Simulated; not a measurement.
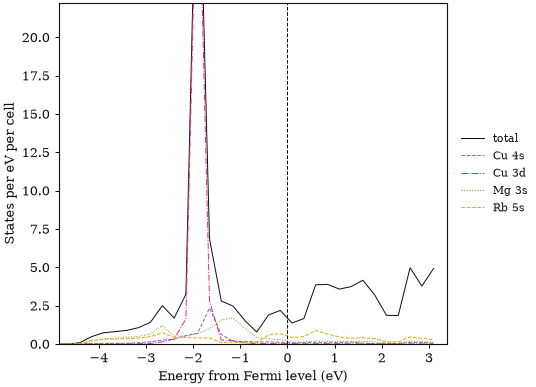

Source: calculation with the program.

Density of states. Energies are counted from the Fermi level. The partial curves are projected on Löwdin-orthogonalised atomic shells; they sum to less than the total at higher energies, where shells without a projector contribute.

This input was run:

```
crystal:
  lattice:
    - [2.456592, 4.254941, 0.0]
    - [-2.456592, 4.254941, 0.0]
    - [0.0, 0.0, 7.97743]
  atoms:
    - { symbol: Mg, position: [0.3333, 0.3334, 0.6299] }
    - { symbol: Mg, position: [0.6667, 0.6666, 0.3701] }
    - { symbol: Rb, position: [0.3333, 0.3334, 0.2422] }
    - { symbol: Rb, position: [0.6667, 0.6666, 0.7578] }
    - { symbol: Cu, position: [0.0, 0.0, 0.0] }
  symmetry: { tolerance: 0.0003 }
kpoints:
  mp_grid: { grid: [6, 6, 4], shift: [0, 0, 0] }
  band_path:
    path:
      - [0.0, 0.0, 0.0]
      - [0.49999997, 0.50000001, 0.0]
      - [0.33333332, 0.6666667, 0.0]
      - [0.0, 0.0, 0.0]
      - [0.0, 0.0, 0.5]
      - [0.49999997, 0.50000001, 0.5]
      - [0.33333332, 0.6666667, 0.5]
      - [0.0, 0.0, 0.5]
      - [0.49999997, 0.50000001, 0.5]
      - [0.49999997, 0.50000001, 0.0]
      - [0.33333332, 0.6666667, 0.5]
    npoints: 6
magnetization:
  spin_polarized: false
scf:
  occupations: { method: cold, width: 0.0836 }
  lower_state_search: "off"
  max_iter: 200
hamiltonian:
  pseudopotentials: { kind: paw }
  xc: r2scan
basis:
  ecutwfc: 500
  fft_grid_basis: typed
output:
  forces: true
  stress: true
  eigenvalues: true
  bader: true
  populations: true
  elf: true
  write_potential: true
  volumetric_format: npy
  dos:
    e_range: [-12, 8]
    de: 0.05
    projected: { site_lists: { Cu: [Cu], Mg: [Mg], Rb: [Rb] } }
checkpoint:
  read: saved_state
```

What is the density of states at the Fermi level?

It is a metal. The density of states at the Fermi level is about 1.8 per eV and cell (mean within 0.25 eV), or 0.36 per atom.

Where is the centre of the Cu 3d band?

Over the range shown, the centre of the Cu 3d weight lies 1.9 eV below the Fermi level, and the shell is essentially full.

The structure was built from a prototype or by substitution, so it need not be a known phase. The atoms aren't at rest in this cell (largest force 2.2 eV/Å), so the relaxed material can differ. The cell is at 6 GPa in this functional.

Cost: the run behind this (5 atoms in its input) took 65 s on one thread (processor not recorded). The program was a development build.
